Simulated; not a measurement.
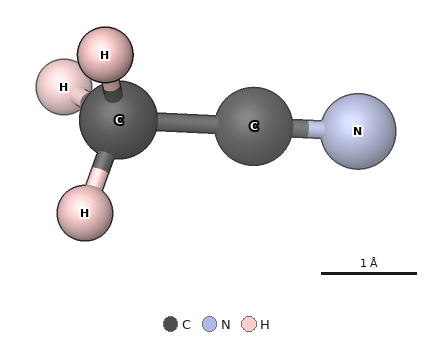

The structure as given in the input (ball-and-stick view, seen at a tilt).

## Geometry relaxation of C$_{2}$H$_{3}$N (charge +1)

- system: C$_{2}$H$_{3}$N, charge +1, multiplicity 2
- method: HF/6-31G*, UHF

The geometry was optimised with HF/6-31G*.

**Output**
```
The last accepted step is kept in runs//last_step.txt (removed where the run ends without a failure and the disk answers)
Functional definition: HF
  name "HF"
  exchange = exact_x
  correlation = 0
584 factors; integrals over basis functions are off by at most 3.9e-4 eV
mean field evaluation 1: about -3575.2493 eV, gradient 2.1e1 eV
mean field evaluation 2: about -3575.3390 eV, gradient 2.1e1 eV
mean field evaluation 4: about -3578.5409 eV, gradient 3.5e0 eV
mean field evaluation 8: about -3578.8420 eV, gradient 2.9e-1 eV
mean field evaluation 16: about -3578.8443 eV, gradient 1.7e-5 eV
mean field evaluation 32: about -3578.8443 eV, gradient 1.1e-2 eV
mean field evaluation 64: about -3578.8443 eV, gradient 2.4e-3 eV
mean field evaluation 96: about -3578.2630 eV, gradient 3.2e-1 eV
mean field evaluation 128: about -3578.0207 eV, gradient 3.7e0 eV
mean field evaluation 160: about -3578.3076 eV, gradient 4.0e-6 eV
mean field evaluation 192: about -3578.8385 eV, gradient 3.0e-1 eV
mean field evaluation 224: about -3578.8443 eV, gradient 1.0e-2 eV
mean field -3578.84428017 eV, -131.5201014686 hartree, gradient 7.8e-6 eV, S^2 0.755486; 2 other end points of the search recorded, 0 dependent functions left out
the calculation of the forces begins
reference -3578.84428017 eV, -131.5201014686 hartree; 11, 10 occupied and 40, 41 virtual orbitals, 584 factors
relax step   1: F+E_penalty+E_count = -3578.84428017 eV  Δ(F+E_penalty+E_count) = +0.000e0 eV  max|allowed force component| = 5.941e0 eV/Å  Δτ_max = 0.0000 Å  (366 SCF iters, accepted)
these checks for a lower state are left out or cut short: starts, cluster_reference, orbital_swaps, neighbouring_geometries, increment
584 factors; integrals over basis functions are off by at most 4.0e-4 eV
mean field evaluation 256: about -3578.1176 eV, gradient 1.6e-4 eV
mean field -3579.07779714 eV, -131.5286830587 hartree, gradient 5.2e-6 eV, S^2 0.769592; 1 other end points of the search recorded, 0 dependent functions left out
the calculation of the forces begins
reference -3579.07779714 eV, -131.5286830587 hartree; 11, 10 occupied and 40, 41 virtual orbitals, 584 factors
relax step   2: F+E_penalty+E_count = -3579.07779714 eV  Δ(F+E_penalty+E_count) = -2.335e-1 eV  max|allowed force component| = 4.485e-1 eV/Å  Δτ_max = 0.0332 Å  (123 SCF iters, accepted)
these checks for a lower state are left out or cut short: starts, cluster_reference, orbital_swaps, neighbouring_geometries, increment
584 factors; integrals over basis functions are off by at most 4.0e-4 eV
mean field -3579.08288844 eV, -131.5288701607 hartree, gradient 5.5e-6 eV, S^2 0.767590; 1 other end points of the search recorded, 0 dependent functions left out
the calculation of the forces begins
reference -3579.08288844 eV, -131.5288701607 hartree; 11, 10 occupied and 40, 41 virtual orbitals, 584 factors
relax step   3: F+E_penalty+E_count = -3579.08288844 eV  Δ(F+E_penalty+E_count) = -5.091e-3 eV  max|allowed force component| = 2.032e-1 eV/Å  Δτ_max = 0.0120 Å  (111 SCF iters, accepted)
these checks for a lower state are left out or cut short: starts, cluster_reference, orbital_swaps, neighbouring_geometries, increment
584 factors; integrals over basis functions are off by at most 4.0e-4 eV
mean field evaluation 288: about -3579.0842 eV, gradient 5.9e-6 eV
mean field -3579.08416067 eV, -131.5289169144 hartree, gradient 5.9e-6 eV, S^2 0.767317; 1 other end points of the search recorded, 0 dependent functions left out
the calculation of the forces begins
reference -3579.08416067 eV, -131.5289169144 hartree; 11, 10 occupied and 40, 41 virtual orbitals, 584 factors
relax step   4: F+E_penalty+E_count = -3579.08416067 eV  Δ(F+E_penalty+E_count) = -1.272e-3 eV  max|allowed force component| = 6.088e-2 eV/Å  Δτ_max = 0.0093 Å  (120 SCF iters, accepted)
these checks for a lower state are left out or cut short: starts, cluster_reference, orbital_swaps, neighbouring_geometries, increment
584 factors; integrals over basis functions are off by at most 4.0e-4 eV
mean field -3579.08432099 eV, -131.5289228059 hartree, gradient 4.2e-6 eV, S^2 0.767572; 1 other end points of the search recorded, 0 dependent functions left out
the calculation of the forces begins
reference -3579.08432099 eV, -131.5289228059 hartree; 11, 10 occupied and 40, 41 virtual orbitals, 584 factors
relax step   5: F+E_penalty+E_count = -3579.08432099 eV  Δ(F+E_penalty+E_count) = -1.603e-4 eV  max|allowed force component| = 3.263e-2 eV/Å  Δτ_max = 0.0031 Å  (104 SCF iters, accepted)
these checks for a lower state are left out or cut short: starts, cluster_reference, orbital_swaps, neighbouring_geometries, increment
584 factors; integrals over basis functions are off by at most 4.0e-4 eV
mean field evaluation 320: about -3579.0844 eV, gradient 2.6e-5 eV
mean field -3579.08443075 eV, -131.5289268394 hartree, gradient 2.7e-6 eV, S^2 0.767774; 1 other end points of the search recorded, 0 dependent functions left out
the calculation of the forces begins
reference -3579.08443075 eV, -131.5289268394 hartree; 11, 10 occupied and 40, 41 virtual orbitals, 584 factors
relax step   6: F+E_penalty+E_count = -3579.08443075 eV  Δ(F+E_penalty+E_count) = -1.098e-4 eV  max|allowed force component| = 1.996e-2 eV/Å  Δτ_max = 0.0040 Å  (101 SCF iters, accepted)
these checks for a lower state are left out or cut short: starts, cluster_reference, orbital_swaps, neighbouring_geometries, increment
584 factors; integrals over basis functions are off by at most 4.0e-4 eV
mean field -3579.08444118 eV, -131.5289272229 hartree, gradient 5.9e-6 eV, S^2 0.767730; 1 other end points of the search recorded, 0 dependent functions left out
the calculation of the forces begins
reference -3579.08444118 eV, -131.5289272229 hartree; 11, 10 occupied and 40, 41 virtual orbitals, 584 factors
relax step   7: F+E_penalty+E_count = -3579.08444118 eV  Δ(F+E_penalty+E_count) = -1.044e-5 eV  max|allowed force component| = 3.157e-3 eV/Å  Δτ_max = 0.0009 Å  (87 SCF iters, accepted)
584 factors; integrals over basis functions are off by at most 4.0e-4 eV
mean field evaluation 352: about -3578.0410 eV, gradient 4.5e-1 eV
mean field evaluation 384: about -3579.0609 eV, gradient 5.3e-2 eV
mean field evaluation 416: about -3578.2442 eV, gradient 1.1e0 eV
mean field evaluation 448: about -3578.9262 eV, gradient 1.5e0 eV
mean field evaluation 480: about -3577.9845 eV, gradient 1.6e0 eV
mean field evaluation 512: about -3579.0548 eV, gradient 2.5e0 eV
mean field evaluation 544: about -3579.0826 eV, gradient 1.0e-1 eV
```

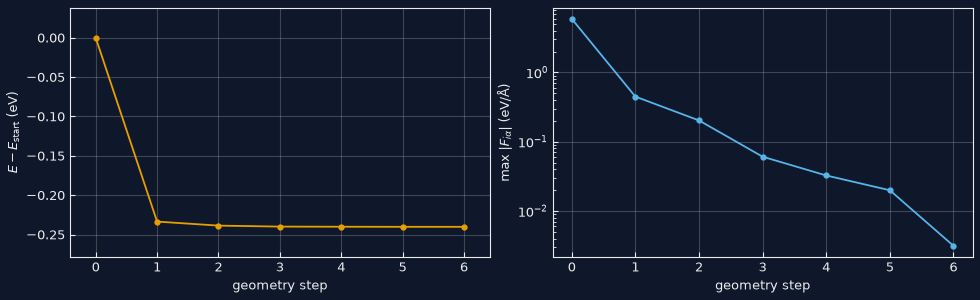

Progress of the relaxation, step by step (the first geometry is step 0 here and step 1 in the log).

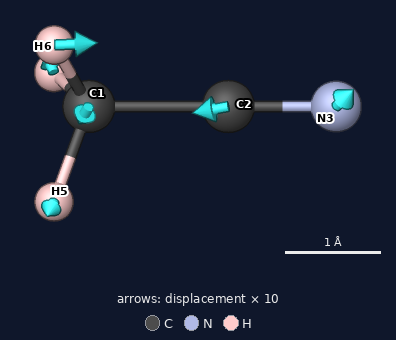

The starting structure with the displacements as teal arrows, magnified 10 times (ball-and-stick view, seen on its broad side). The two geometries are laid on each other by the best rigid fit. The energy falls by 0.240 eV in 6 geometry steps. Largest force component: 5.9 eV/Å at the start, 0.0032 eV/Å at the end. The largest move after the best rigid fit is that of H6, 0.047 Å. By element the largest moves are H 0.047 Å, C 0.040 Å, N 0.035 Å. Distances before and after: C2–N3 1.135 → 1.193 Å, C1–C2 1.468 → 1.440 Å, C1–H6 1.082 → 1.096 Å. Among the angles that change: C2–C1–H6 109.8° → 105.7°, H4–C1–H5 109.1° → 113.1°. (Atoms are counted from 1 in the order of the input.)

```
mean field -3579.08444118 eV, -131.5289272229 hartree, gradient 5.9e-6 eV, S^2 0.767730; 5 other end points of the search recorded, 0 dependent functions left out
the calculation of the forces begins
reference -3579.08444118 eV, -131.5289272229 hartree; 11, 10 occupied and 40, 41 virtual orbitals, 584 factors
Total energy: -3579.08444118 eV, -131.5289272229 hartree
Atom 0 at    -0.297158     0.328951    -0.245168 Å, force    -0.002004     0.003157    -0.000977 eV/Å
Atom 1 at     0.536813    -0.650387     0.402417 Å, force     0.001465    -0.002656     0.000462 eV/Å
Atom 2 at     1.231674    -1.445148     0.957286 Å, force    -0.001107     0.001492    -0.000721 eV/Å
Atom 3 at     0.127692     0.599535    -1.206489 Å, force    -0.000479    -0.001484     0.001239 eV/Å
Atom 4 at    -1.314786    -0.041196    -0.317813 Å, force     0.001932    -0.000412    -0.000247 eV/Å
Atom 5 at    -0.284235     1.208236     0.409767 Å, force     0.000193    -0.000097     0.000244 eV/Å
Dipole moment:    -0.278488     0.342206    -0.205307 e Å
```

**Trajectory as extended XYZ (Å, eV, eV/Å), 7 frames, from step=1 to step=7**
```
6
Properties=species:S:1:pos:R:3:forces:R:3 step=1 energy=-3578.84428
C    -0.2854    0.3406   -0.2177    0.0813  -0.6499  -0.3367
C     0.5612   -0.6697    0.4281   -4.8956   5.9408  -3.6630
N     1.2157   -1.4508    0.9273    4.4632  -5.3199   3.4089
H     0.1122    0.5828   -1.1945    0.2983   0.0221  -0.0188
H    -1.2919   -0.0409   -0.3295   -0.1072  -0.1581   0.2310
H    -0.3118    1.2380    0.3864    0.1600   0.1649   0.3786
6
Properties=species:S:1:pos:R:3:forces:R:3 step=2 energy=-3579.07780
C    -0.2976    0.3426   -0.2361    0.1205  -0.3832  -0.0807
C     0.5427   -0.6488    0.4130    0.1879  -0.1989   0.1615
N     1.2358   -1.4669    0.9482   -0.3619   0.4485  -0.2640
H     0.1268    0.5905   -1.2037    0.0334   0.0426   0.0179
H    -1.3073   -0.0465   -0.3202   -0.0190   0.0194   0.0502
H    -0.3003    1.2291    0.3987    0.0391   0.0716   0.1151
6
Properties=species:S:1:pos:R:3:forces:R:3 step=3 energy=-3579.08289
C    -0.2977    0.3371   -0.2401    0.0772  -0.2032  -0.0212
C     0.5399   -0.6465    0.4101   -0.0002  -0.0160  -0.0118
N     1.2315   -1.4571    0.9485   -0.0773   0.1164  -0.0415
H     0.1298    0.5928   -1.2047   -0.0037   0.0304   0.0144
H    -1.3101   -0.0469   -0.3175   -0.0049   0.0298   0.0152
H    -0.2935    1.2206    0.4037    0.0088   0.0426   0.0450
6
Properties=species:S:1:pos:R:3:forces:R:3 step=4 energy=-3579.08416
C    -0.2969    0.3310   -0.2434    0.0151  -0.0105   0.0169
C     0.5381   -0.6466    0.4072   -0.0425   0.0112  -0.0609
N     1.2303   -1.4502    0.9515    0.0328  -0.0143   0.0429
H     0.1297    0.5966   -1.2053   -0.0033   0.0053  -0.0013
H    -1.3127   -0.0441   -0.3166   -0.0031   0.0053  -0.0014
H    -0.2885    1.2134    0.4066    0.0010   0.0030   0.0039
6
Properties=species:S:1:pos:R:3:forces:R:3 step=5 energy=-3579.08432
C    -0.2969    0.3295   -0.2442   -0.0030   0.0212   0.0104
C     0.5375   -0.6477    0.4055   -0.0136  -0.0147  -0.0326
N     1.2308   -1.4481    0.9536    0.0166  -0.0024   0.0253
H     0.1290    0.5980   -1.2057   -0.0025  -0.0014   0.0003
H    -1.3137   -0.0428   -0.3169    0.0017   0.0004  -0.0023
H    -0.2867    1.2110    0.4078    0.0007  -0.0031  -0.0011
6
Properties=species:S:1:pos:R:3:forces:R:3 step=6 energy=-3579.08443
C    -0.2971    0.3288   -0.2451   -0.0057   0.0200   0.0052
C     0.5368   -0.6497    0.4029    0.0089  -0.0189   0.0008
N     1.2314   -1.4455    0.9566   -0.0024   0.0066   0.0010
H     0.1280    0.5993   -1.2063   -0.0002  -0.0015  -0.0014
H    -1.3146   -0.0415   -0.3176   -0.0002  -0.0015  -0.0014
H    -0.2845    1.2086    0.4095   -0.0004  -0.0048  -0.0040
6
Properties=species:S:1:pos:R:3:forces:R:3 step=7 energy=-3579.08444
C    -0.2972    0.3290   -0.2452   -0.0020   0.0032  -0.0010
C     0.5368   -0.6504    0.4024    0.0015  -0.0027   0.0005
N     1.2317   -1.4451    0.9573   -0.0011   0.0015  -0.0007
H     0.1277    0.5995   -1.2065   -0.0005  -0.0015   0.0012
H    -1.3148   -0.0412   -0.3178    0.0019  -0.0004  -0.0002
H    -0.2842    1.2082    0.4098    0.0002  -0.0001   0.0002
```

The run was set up as follows.

**Input**
```yaml
crystal:
  periodic: [false, false, false]
  atoms:
    - {symbol: C, position_ang: [-0.285397, 0.340596, -0.217683]}
    - {symbol: C, position_ang: [0.561216, -0.669743, 0.428071]}
    - {symbol: N, position_ang: [1.215691, -1.450824, 0.927251]}
    - {symbol: H, position_ang: [0.112186, 0.582813, -1.194541]}
    - {symbol: H, position_ang: [-1.291867, -0.040851, -0.329537]}
    - {symbol: H, position_ang: [-0.311828, 1.237999, 0.386438]}
basis:
  gaussian: {orbitals: "6-31G*"}
total_charge: 1
magnetization: {spin_polarized: true, initial_magnetization: 1}
hamiltonian: {xc: hf}
relax: {}
```

Launched with:
```bash
dft run in.yaml --threads 1 --pin off --max-ram 3480MiB --events-out events.jsonl --progress --plain --runs-dir runs
```

**Summary**

```csv
quantity,value
outcome,converged
total energy,−131.528927 hartree
basis functions,51
largest force,0.004 eV/Å
⟨S²⟩,0.768
SCF solution under orbital rotations,stable
hardware,"1 thread of Arm Neoverse V1, 24 GiB of memory available, shared host"
wall time,9.6 s
peak memory,0.11 GiB
```
